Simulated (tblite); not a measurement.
**Geometry relaxation of C10H15N (part 1 of 4)**

System: C10H15N, SMILES C=CC1=CCCCN1C1CC1.
Method: GFN2-xTB geometry optimisation, gas phase (tblite 0.8.0).

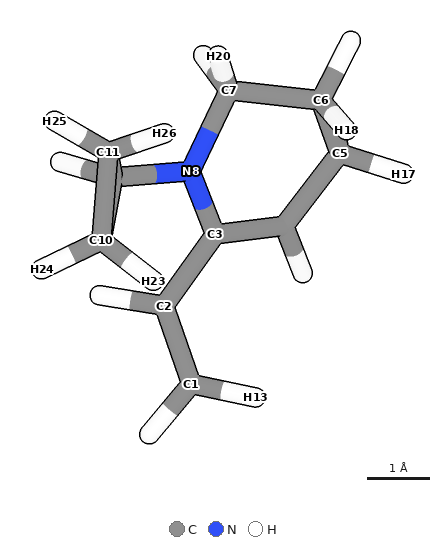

The structure as given in the input (stick view, seen at a tilt; atoms are numbered from 1 in the order of the input).

## Results in brief

| quantity | value |
| --- | --- |
| outcome | converged |
| total energy | −868.7839 eV |
| hardware | 2 CPU threads, shared host |
| wall time | 0.84 s (CPU time 1.7 s) |
| peak memory | 0.18 GiB |

## Input file
```
{"job": {"kind": "relax", "xc": "GFN2-xTB", "basis": "xTB"}, "charge": 0, "multiplicity": 1}
C      2.808500    -1.477600    -0.021100
C      1.729700    -1.025800    -0.710500
C      0.948700     0.130200    -0.336500
C      1.557500     1.318600    -0.126900
C      0.814800     2.562100     0.250100
C     -0.630800     2.289200     0.663300
C     -1.273900     1.265300    -0.258300
N     -0.448500     0.052700    -0.286900
C     -1.145700    -1.222400    -0.570600
C     -0.998300    -2.424300     0.325300
C     -2.302500    -1.695100     0.280300
H      3.327900    -2.364900    -0.345200
H      3.146000    -0.976800     0.888500
H      1.405800    -1.577500    -1.582000
H      2.634400     1.403800    -0.205100
H      0.827000     3.238500    -0.610200
H      1.339200     3.079300     1.061900
H     -0.634900     1.904000     1.696000
H     -1.202300     3.225000     0.670100
H     -2.280900     1.049800     0.113500
H     -1.374000     1.671800    -1.265900
H     -1.238300    -1.401900    -1.638700
H     -0.377700    -2.313200     1.223400
H     -0.939700    -3.401900    -0.153700
H     -3.133300    -2.165400    -0.213100
H     -2.579900    -1.120900     1.165700
```

The first line tells a small driver script what to run in tblite; the rest is the geometry in Å.

Launched with:
```bash
OMP_NUM_THREADS=2 python <driver script> task.json out
```

## The program's output
```
step      E/eV     max force
  0    -868.53108    2.075
  1    -868.62919    1.637
  2    -868.66719    0.406
  3    -868.68844    0.503
  4    -868.71131    0.436
  5    -868.71947    0.278
  6    -868.72813    0.222
  7    -868.73564    0.308
  8    -868.74248    0.166
  9    -868.74705    0.144
 10    -868.75066    0.135
 11    -868.75343    0.134
 12    -868.75571    0.098
 13    -868.75772    0.085
 14    -868.75936    0.086
 15    -868.76055    0.072
 16    -868.76150    0.069
 17    -868.76246    0.068
 18    -868.76349    0.065
 19    -868.76449    0.080
 20    -868.76543    0.069
 21    -868.76637    0.064
 22    -868.76739    0.082
 23    -868.76839    0.074
 24    -868.76930    0.066
 25    -868.77025    0.059
 26    -868.77141    0.073
 27    -868.77267    0.091
 28    -868.77370    0.063
 29    -868.77436    0.059
 30    -868.77484    0.049
 31    -868.77533    0.056
 32    -868.77579    0.055
 33    -868.77618    0.039
 34    -868.77652    0.050
 35    -868.77688    0.046
 36    -868.77723    0.038
 37    -868.77753    0.036
 38    -868.77779    0.043
 39    -868.77807    0.052
 40    -868.77842    0.053
 41    -868.77879    0.040
 42    -868.77913    0.049
 43    -868.77950    0.049
 44    -868.77996    0.047
 45    -868.78051    0.055
 46    -868.78102    0.039
 47    -868.78139    0.038
 48    -868.78167    0.038
 49    -868.78190    0.032
 50    -868.78213    0.025
 51    -868.78230    0.024
 52    -868.78244    0.026
 53    -868.78256    0.028
 54    -868.78268    0.028
 55    -868.78279    0.021
 56    -868.78288    0.018
 57    -868.78296    0.025
 58    -868.78303    0.030
 59    -868.78312    0.027
 60    -868.78320    0.017
 61    -868.78326    0.017
 62    -868.78331    0.018
 63    -868.78336    0.017
 64    -868.78342    0.016
 65    -868.78348    0.016
 66    -868.78354    0.017
 67    -868.78360    0.017
 68    -868.78367    0.019
 69    -868.78375    0.019
 70    -868.78382    0.023
 71    -868.78387    0.017
 72    -868.78390    0.010
```

## Trajectory as extended XYZ (Å, eV, eV/Å), 31 of the 73 frames kept, from step=0 to step=72
```
26
Properties=species:S:1:pos:R:3:forces:R:3 step=0 energy=-868.53108
C     2.8085   -1.4776   -0.0211   -1.3610   0.7570  -0.5540
C     1.7297   -1.0258   -0.7105    1.3850  -1.2620   0.8910
C     0.9487    0.1302   -0.3365   -0.7190   1.3350   0.0700
C     1.5575    1.3186   -0.1269   -0.1100  -0.3810   0.2920
C     0.8148    2.5621    0.2501    0.0320   0.1980  -0.1510
C    -0.6308    2.2892    0.6633    0.2440   0.1110   0.5060
C    -1.2739    1.2653   -0.2583    0.5740  -0.4340   0.1430
N    -0.4485    0.0527   -0.2869   -0.8980  -1.4180   0.0720
C    -1.1457   -1.2224   -0.5706    0.5450   1.1790   0.3690
C    -0.9983   -2.4243    0.3253    0.4210   0.0160   0.0820
C    -2.3025   -1.6951    0.2803    0.3470   0.4430   0.3370
H     3.3279   -2.3649   -0.3452    0.0880   0.1710   0.0620
H     3.1460   -0.9768    0.8885   -0.1200  -0.2600  -0.4680
H     1.4058   -1.5775   -1.5820   -0.0790  -0.0480  -0.0160
H     2.6344    1.4038   -0.2051   -0.1930  -0.1000  -0.0020
H     0.8270    3.2385   -0.6102   -0.0370   0.1390  -0.0540
H     1.3392    3.0793    1.0619   -0.0270  -0.0560  -0.0470
H    -0.6349    1.9040    1.6960   -0.0180  -0.0210  -0.3040
H    -1.2023    3.2250    0.6701    0.0290  -0.1610  -0.0920
H    -2.2809    1.0498    0.1135    0.1520  -0.3040  -0.0850
H    -1.3740    1.6718   -1.2659    0.0380   0.1350  -0.2540
H    -1.2383   -1.4019   -1.6387   -0.0300  -0.1190  -0.0540
H    -0.3777   -2.3132    1.2234   -0.3230  -0.0980  -0.5170
H    -0.9397   -3.4019   -0.1537    0.0860   0.2980   0.2220
H    -3.1333   -2.1654   -0.2131   -0.1290   0.0070  -0.0890
H    -2.5799   -1.1209    1.1657    0.1060  -0.1290  -0.3590
26
Properties=species:S:1:pos:R:3:forces:R:3 step=2 energy=-868.66719
C     2.7967   -1.4710   -0.0228   -0.3190  -0.0130  -0.2140
C     1.7366   -1.0423   -0.7005   -0.2420   0.0790   0.3160
C     0.9313    0.1476   -0.3380   -0.1390  -0.1630  -0.1130
C     1.5549    1.3164   -0.1179   -0.2760  -0.0620   0.1990
C     0.8162    2.5671    0.2470    0.0370   0.1350   0.0040
C    -0.6241    2.2907    0.6726    0.1310  -0.0870  -0.1010
C    -1.2615    1.2543   -0.2553    0.0970  -0.1420  -0.0050
N    -0.4651    0.0261   -0.2821    0.0770   0.1930   0.3350
C    -1.1356   -1.2009   -0.5634   -0.0800  -0.1870  -0.1040
C    -0.9901   -2.4203    0.3245    0.0530   0.2400  -0.2060
C    -2.2931   -1.6866    0.2845    0.1000   0.0340  -0.1590
H     3.3283   -2.3568   -0.3424    0.0440   0.1830   0.0630
H     3.1421   -0.9833    0.8754   -0.0290  -0.0170  -0.0990
H     1.4050   -1.5779   -1.5804   -0.0390  -0.0590   0.0190
H     2.6290    1.4005   -0.2051   -0.1380  -0.1340   0.0020
H     0.8259    3.2425   -0.6121   -0.0340   0.1320  -0.0730
H     1.3388    3.0781    1.0606    0.0360   0.0250  -0.0170
H    -0.6350    1.9027    1.6904    0.0360  -0.0960   0.0500
H    -1.2018    3.2206    0.6676   -0.0030  -0.1410  -0.0730
H    -2.2756    1.0418    0.1108    0.2140  -0.2150  -0.0940
H    -1.3720    1.6743   -1.2706    0.1500  -0.0500   0.0670
H    -1.2391   -1.4049   -1.6380   -0.0140  -0.0490   0.1500
H    -0.3843   -2.3156    1.2122    0.0030  -0.0280  -0.0650
H    -0.9372   -3.3943   -0.1483    0.0890   0.1650   0.0770
H    -3.1338   -2.1633   -0.2142    0.2010   0.1880   0.0550
H    -2.5776   -1.1226    1.1588    0.0440   0.0680  -0.0140
26
Properties=species:S:1:pos:R:3:forces:R:3 step=5 energy=-868.71947
C     2.7747   -1.4699   -0.0292   -0.0410   0.0340   0.0510
C     1.7049   -1.0456   -0.6851   -0.0100  -0.0900  -0.0820
C     0.9128    0.1449   -0.3421    0.1230   0.1350   0.2090
C     1.5366    1.3117   -0.0987   -0.0590  -0.1230  -0.0920
C     0.8185    2.5780    0.2441   -0.0330  -0.0270   0.0110
C    -0.6143    2.2837    0.6707   -0.0780  -0.0140   0.0330
C    -1.2478    1.2436   -0.2546   -0.0330   0.0850   0.0290
N    -0.4689    0.0218   -0.2512   -0.0260  -0.0140   0.0460
C    -1.1341   -1.1975   -0.5681    0.0200   0.0800  -0.0160
C    -0.9793   -2.4029    0.3110    0.0150  -0.0860   0.1040
C    -2.2828   -1.6757    0.2781   -0.0310   0.0430   0.0520
H     3.3321   -2.3381   -0.3387   -0.0230   0.0160  -0.0940
H     3.1361   -0.9864    0.8605   -0.0490   0.1080   0.0660
H     1.3991   -1.5817   -1.5736   -0.1740  -0.0590  -0.0010
H     2.6083    1.3842   -0.2040   -0.0410  -0.1110   0.0180
H     0.8229    3.2559   -0.6186    0.0060  -0.0030   0.0330
H     1.3436    3.0822    1.0593    0.0280   0.0690  -0.0300
H    -0.6298    1.8933    1.6903    0.0820  -0.0390  -0.0220
H    -1.2025    3.2038    0.6592   -0.0640  -0.0540  -0.0260
H    -2.2553    1.0168    0.1017   -0.0250  -0.0870  -0.0050
H    -1.3545    1.6687   -1.2668    0.1610  -0.0860  -0.0230
H    -1.2403   -1.4101   -1.6311    0.0220   0.0440  -0.1510
H    -0.3845   -2.3167    1.2026    0.1230   0.0970   0.0640
H    -0.9267   -3.3785   -0.1424    0.0670  -0.0490  -0.1140
H    -3.1192   -2.1468   -0.2132   -0.0340   0.0250  -0.0880
H    -2.5704   -1.1162    1.1530    0.0730   0.1080   0.0260
26
Properties=species:S:1:pos:R:3:forces:R:3 step=7 energy=-868.73564
C     2.7616   -1.4671   -0.0289    0.2570  -0.0980   0.1380
C     1.6913   -1.0521   -0.6832   -0.0760   0.0710  -0.0760
C     0.9089    0.1436   -0.3300   -0.0030  -0.0740   0.0710
C     1.5290    1.3094   -0.0962   -0.0200   0.0060  -0.0630
C     0.8170    2.5797    0.2438   -0.0130   0.0190   0.0310
C    -0.6157    2.2801    0.6720    0.0260   0.0440   0.0410
C    -1.2450    1.2445   -0.2522   -0.0050  -0.1280   0.0250
N    -0.4701    0.0208   -0.2342   -0.0410  -0.0550  -0.0390
C    -1.1326   -1.1926   -0.5712    0.0090  -0.0740   0.0380
C    -0.9747   -2.4007    0.3122   -0.0310   0.0070   0.0170
C    -2.2798   -1.6687    0.2784    0.0410  -0.0560  -0.0100
H     3.3318   -2.3288   -0.3443   -0.0850   0.0650  -0.0450
H     3.1296   -0.9790    0.8596   -0.1090   0.0630  -0.0240
H     1.3825   -1.5881   -1.5709   -0.1720  -0.0340   0.0200
H     2.5959    1.3685   -0.2020    0.1600  -0.0380   0.0060
H     0.8221    3.2610   -0.6187   -0.0040  -0.0670   0.0530
H     1.3476    3.0890    1.0561   -0.0360   0.0010  -0.0680
H    -0.6212    1.8861    1.6892    0.0400  -0.0190   0.0110
H    -1.2083    3.1930    0.6540   -0.1030   0.0540   0.0390
H    -2.2490    1.0000    0.0973   -0.1070   0.0330  -0.0140
H    -1.3344    1.6597   -1.2670    0.0940  -0.0350  -0.0720
H    -1.2389   -1.4084   -1.6389    0.0560   0.1160   0.0110
H    -0.3749   -2.3096    1.2036    0.0510   0.0740  -0.0310
H    -0.9170   -3.3753   -0.1486    0.0370   0.0210  -0.0390
H    -3.1153   -2.1375   -0.2192   -0.0210   0.0320  -0.0200
H    -2.5616   -1.1048    1.1529    0.0540   0.0740   0.0020
26
Properties=species:S:1:pos:R:3:forces:R:3 step=10 energy=-868.75066
C     2.7588   -1.4662   -0.0256   -0.0760   0.0450  -0.1020
C     1.6826   -1.0566   -0.6822    0.0140  -0.0090   0.0720
C     0.9051    0.1360   -0.3125    0.0130   0.0290  -0.0710
C     1.5255    1.3071   -0.1004    0.0500  -0.0450   0.0300
C     0.8143    2.5797    0.2449    0.0100  -0.0490  -0.0320
C    -0.6179    2.2793    0.6758   -0.0230  -0.0430  -0.0230
C    -1.2440    1.2360   -0.2492    0.0040  -0.0050  -0.0180
N    -0.4726    0.0136   -0.2214    0.0300  -0.0090   0.0400
C    -1.1302   -1.1958   -0.5714    0.0100  -0.0080   0.0020
C    -0.9713   -2.4003    0.3145    0.0260   0.0060  -0.0510
C    -2.2759   -1.6673    0.2795    0.0020  -0.0180  -0.0050
H     3.3262   -2.3186   -0.3553    0.0380  -0.0400   0.0130
H     3.1130   -0.9636    0.8592   -0.0300   0.0120  -0.0260
H     1.3481   -1.5964   -1.5626   -0.0410   0.0240   0.1190
H     2.5979    1.3502   -0.1989    0.0170   0.0270   0.0090
H     0.8203    3.2589   -0.6151   -0.0280  -0.0200  -0.0530
H     1.3484    3.0960    1.0479   -0.0190  -0.0240   0.0180
H    -0.6092    1.8782    1.6902   -0.0260   0.0240   0.0190
H    -1.2240    3.1871    0.6551    0.0020  -0.0280   0.0760
H    -2.2543    0.9905    0.0901   -0.0180   0.1080  -0.0730
H    -1.3055    1.6455   -1.2719    0.0010  -0.0380   0.0310
H    -1.2309   -1.3935   -1.6441    0.0320   0.0500   0.0570
H    -0.3609   -2.2947    1.1996   -0.0180   0.0080  -0.0790
H    -0.9039   -3.3695   -0.1574    0.0080   0.0130   0.0460
H    -3.1139   -2.1253   -0.2256   -0.0060   0.0100   0.0610
H    -2.5467   -1.0877    1.1503    0.0270  -0.0210  -0.0600
26
Properties=species:S:1:pos:R:3:forces:R:3 step=12 energy=-868.75571
C     2.7577   -1.4646   -0.0290   -0.0420   0.0240  -0.0420
C     1.6782   -1.0573   -0.6784   -0.0140  -0.0360   0.0200
C     0.9042    0.1346   -0.3117    0.0270   0.0610  -0.0060
C     1.5280    1.3038   -0.0999    0.0220   0.0110   0.0380
C     0.8140    2.5767    0.2432   -0.0130  -0.0230  -0.0180
C    -0.6194    2.2766    0.6761   -0.0030  -0.0350   0.0010
C    -1.2430    1.2310   -0.2492   -0.0030   0.0810   0.0030
N    -0.4722    0.0096   -0.2147    0.0140   0.0620   0.0740
C    -1.1284   -1.1977   -0.5705    0.0160   0.0890  -0.0200
C    -0.9688   -2.3993    0.3114    0.0160  -0.0280  -0.0080
C    -2.2734   -1.6688    0.2792   -0.0050   0.0250  -0.0090
H     3.3260   -2.3170   -0.3580    0.0310  -0.0280   0.0270
H     3.1040   -0.9576    0.8558    0.0280   0.0030  -0.0210
H     1.3322   -1.5977   -1.5508   -0.0310  -0.0290   0.0350
H     2.6019    1.3462   -0.1972   -0.0390   0.0280   0.0080
H     0.8175    3.2556   -0.6173   -0.0210  -0.0320  -0.0500
H     1.3465    3.0960    1.0457   -0.0150  -0.0300   0.0120
H    -0.6072    1.8772    1.6919   -0.0310   0.0090  -0.0050
H    -1.2299    3.1838    0.6617    0.0530  -0.0670   0.0400
H    -2.2587    0.9962    0.0820    0.0040   0.0620  -0.0610
H    -1.2954    1.6380   -1.2724   -0.0040  -0.0190   0.0010
H    -1.2253   -1.3837   -1.6414    0.0020  -0.0070  -0.0620
H    -0.3573   -2.2887    1.1919    0.0290   0.0010   0.0100
H    -0.8987   -3.3666   -0.1571    0.0050  -0.0810  -0.0020
H    -3.1143   -2.1205   -0.2231   -0.0320  -0.0340   0.0310
H    -2.5394   -1.0830    1.1452    0.0070  -0.0090   0.0060
26
Properties=species:S:1:pos:R:3:forces:R:3 step=14 energy=-868.75936
C     2.7560   -1.4630   -0.0335    0.0480  -0.0300   0.0440
C     1.6722   -1.0592   -0.6744   -0.0360  -0.0060  -0.0310
C     0.9046    0.1365   -0.3116   -0.0080  -0.0070   0.0540
C     1.5307    1.3024   -0.0966   -0.0200   0.0440   0.0110
C     0.8130    2.5737    0.2410   -0.0150   0.0300   0.0170
C    -0.6199    2.2726    0.6766    0.0310   0.0200   0.0300
C    -1.2422    1.2315   -0.2491   -0.0010   0.0370  -0.0040
N    -0.4712    0.0105   -0.2043   -0.0290   0.0280   0.0350
C    -1.1262   -1.1946   -0.5710    0.0010   0.0290  -0.0280
C    -0.9660   -2.3992    0.3076    0.0110  -0.0110   0.0010
C    -2.2709   -1.6685    0.2775   -0.0010   0.0230  -0.0150
H     3.3274   -2.3169   -0.3577   -0.0140   0.0100   0.0300
H     3.0990   -0.9530    0.8511    0.0610   0.0060  -0.0260
H     1.3175   -1.6012   -1.5396   -0.0380  -0.0690  -0.0350
H     2.6032    1.3453   -0.1954   -0.0010   0.0330   0.0030
H     0.8138    3.2506   -0.6224   -0.0130  -0.0460  -0.0140
H     1.3437    3.0939    1.0444   -0.0140  -0.0090  -0.0090
H    -0.6077    1.8766    1.6932   -0.0130  -0.0380   0.0010
H    -1.2310    3.1773    0.6696    0.0340   0.0040   0.0050
H    -2.2620    1.0048    0.0716   -0.0130   0.0160  -0.0210
H    -1.2877    1.6314   -1.2733    0.0110   0.0280  -0.0520
H    -1.2207   -1.3763   -1.6430   -0.0010   0.0010  -0.0600
H    -0.3527   -2.2842    1.1862    0.0260  -0.0130   0.0240
H    -0.8943   -3.3693   -0.1566   -0.0040  -0.0440  -0.0130
H    -3.1164   -2.1189   -0.2189   -0.0040  -0.0330   0.0110
H    -2.5334   -1.0800    1.1418    0.0000  -0.0040   0.0410
26
Properties=species:S:1:pos:R:3:forces:R:3 step=17 energy=-868.76246
C     2.7553   -1.4631   -0.0347   -0.0320   0.0040  -0.0060
C     1.6666   -1.0627   -0.6729    0.0110  -0.0070   0.0170
C     0.9042    0.1372   -0.3054   -0.0170  -0.0340   0.0100
C     1.5310    1.3038   -0.0935   -0.0150  -0.0390  -0.0060
C     0.8109    2.5736    0.2412    0.0060  -0.0110   0.0140
C    -0.6185    2.2714    0.6797   -0.0310   0.0080  -0.0030
C    -1.2420    1.2361   -0.2507    0.0000  -0.0160  -0.0280
N    -0.4733    0.0132   -0.1933   -0.0100  -0.0290  -0.0360
C    -1.1252   -1.1909   -0.5741   -0.0150  -0.0370   0.0040
C    -0.9628   -2.3996    0.3040   -0.0010   0.0200  -0.0120
C    -2.2686   -1.6665    0.2753    0.0060  -0.0240   0.0190
H     3.3275   -2.3173   -0.3543   -0.0150  -0.0150   0.0070
H     3.1035   -0.9478    0.8446    0.0530   0.0190  -0.0240
H     1.3021   -1.6113   -1.5329    0.0050  -0.0130   0.0340
H     2.6035    1.3492   -0.1936   -0.0130   0.0230   0.0010
H     0.8089    3.2417   -0.6283   -0.0100  -0.0030   0.0060
H     1.3408    3.0927    1.0432    0.0180   0.0500   0.0050
H    -0.6094    1.8709    1.6946    0.0070  -0.0440  -0.0050
H    -1.2282    3.1747    0.6768   -0.0020   0.0680   0.0060
H    -2.2660    1.0142    0.0608    0.0020   0.0070  -0.0070
H    -1.2799    1.6299   -1.2791    0.0300   0.0370  -0.0010
H    -1.2169   -1.3693   -1.6495    0.0030   0.0270   0.0270
H    -0.3469   -2.2827    1.1831   -0.0150  -0.0210  -0.0330
H    -0.8918   -3.3743   -0.1570   -0.0130   0.0580   0.0060
H    -3.1175   -2.1214   -0.2138    0.0340  -0.0050   0.0080
H    -2.5282   -1.0790    1.1430    0.0110  -0.0220  -0.0040
26
Properties=species:S:1:pos:R:3:forces:R:3 step=19 energy=-868.76449
C     2.7540   -1.4637   -0.0345   -0.0280   0.0200  -0.0280
C     1.6631   -1.0657   -0.6715    0.0170  -0.0190   0.0570
C     0.9023    0.1346   -0.2995    0.0030   0.0060  -0.0420
C     1.5295    1.3025   -0.0916   -0.0030  -0.0380   0.0180
C     0.8097    2.5732    0.2430   -0.0030  -0.0350   0.0010
C    -0.6196    2.2720    0.6822   -0.0380  -0.0140  -0.0230
C    -1.2418    1.2385   -0.2542    0.0010   0.0070  -0.0070
N    -0.4764    0.0131   -0.1892    0.0160   0.0080  -0.0470
C    -1.1257   -1.1907   -0.5763   -0.0130   0.0140   0.0220
C    -0.9606   -2.3984    0.3008   -0.0050  -0.0010   0.0040
C    -2.2668   -1.6670    0.2754   -0.0030  -0.0290   0.0270
H     3.3257   -2.3188   -0.3507   -0.0120  -0.0360  -0.0130
H     3.1127   -0.9429    0.8375    0.0220   0.0240  -0.0240
H     1.2921   -1.6205   -1.5264    0.0250   0.0180   0.0740
H     2.6025    1.3546   -0.1923   -0.0420  -0.0140  -0.0010
H     0.8047    3.2346   -0.6317   -0.0020   0.0180   0.0230
H     1.3400    3.0962    1.0427    0.0140   0.0410  -0.0140
H    -0.6103    1.8627    1.6948   -0.0010  -0.0050  -0.0350
H    -1.2257    3.1792    0.6822    0.0050   0.0110   0.0170
H    -2.2688    1.0213    0.0528    0.0180  -0.0010  -0.0200
H    -1.2722    1.6332   -1.2841    0.0330   0.0150   0.0430
H    -1.2144   -1.3626   -1.6527   -0.0150   0.0070   0.0300
H    -0.3440   -2.2841    1.1789    0.0030  -0.0030  -0.0150
H    -0.8916   -3.3735   -0.1572   -0.0100   0.0280  -0.0250
H    -3.1155   -2.1245   -0.2097    0.0100  -0.0110  -0.0080
H    -2.5241   -1.0807    1.1445    0.0080  -0.0130  -0.0110
```

Hardware used: 2 threads of AMD EPYC 7B13. The machine was shared with other jobs.
